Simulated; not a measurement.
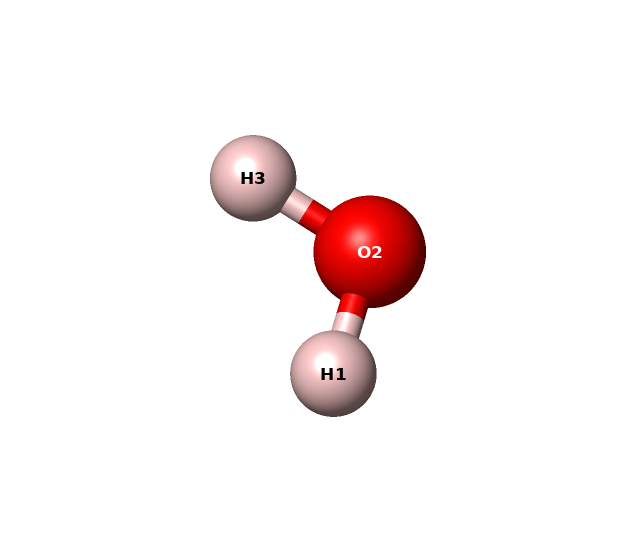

The atoms are numbered. The geometry was computed by an optimisation with PBE0-D4/def2-TZVP.

**Describe the coordination of atom 2.**

O2 has 2 neighbours (H1 at 0.96, H3 at 0.96 Å); the arrangement is bent.

Time and hardware: the PBE0-D4/def2-TZVP relaxation behind this (3 atoms in its input) needed 0.55 s of wall time on 8 threads of Arm Neoverse V1. The host was shared with other jobs. The program was a development build.
